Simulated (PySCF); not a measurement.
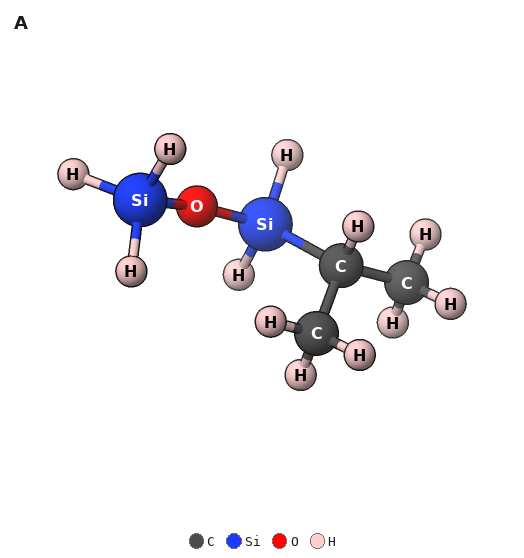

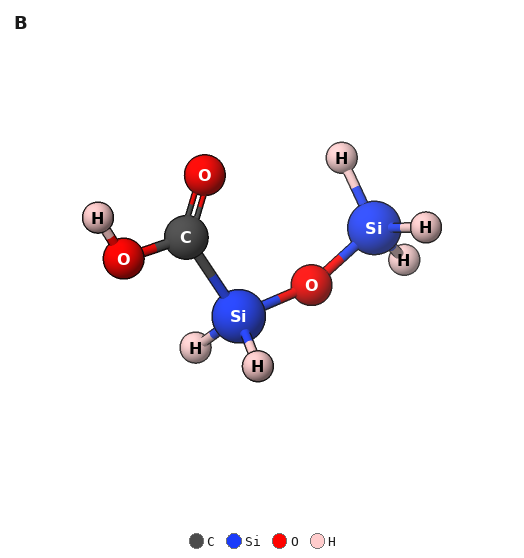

Two related species, optimised with GFN2-xTB; properties computed with PySCF 2.14.0. Both: charge 0, singlet.

> What are A and B?

A is C3H12OSi2 (CC(C)[SiH2]O[SiH3]), B is CH6O3Si2 (O=C(O)[SiH2]O[SiH3]).

Compare them. With CAM-B3LYP/def2-SVPD: dipole moment (D), HOMO–LUMO gap (eV), HOMO energy (Kohn–Sham orbital) (eV), lowest vertical singlet excitation (eV), mean static polarisability (bohr³).

| quantity | A | B |
| --- | --- | --- |
| dipole moment (D) | 0.83 | 1.06 |
| HOMO–LUMO gap (eV) | 10.10 | 9.75 |
| HOMO energy (Kohn–Sham orbital) (eV) | −9.16 | −9.38 |
| lowest vertical singlet excitation (eV) | 7.06 | 5.09 |
| mean static polarisability (bohr³) | 90.4 | 72.8 |

Each is one conformer, and no frequency run is at hand to confirm it as a minimum.

The geometry is semi-empirical. Around Si such bond lengths and angles can be off by a tenth of an ångström or more and by several degrees, and values that hang on the shape move with them.

Of two timed runs behind this (TDDFT CAM-B3LYP/def2-SVPD; inputs of 12 to 18 atoms), the shorter needed 35 s of wall time and the longer 62 s, on one thread of Arm Neoverse V1. The hosts were shared with other jobs.
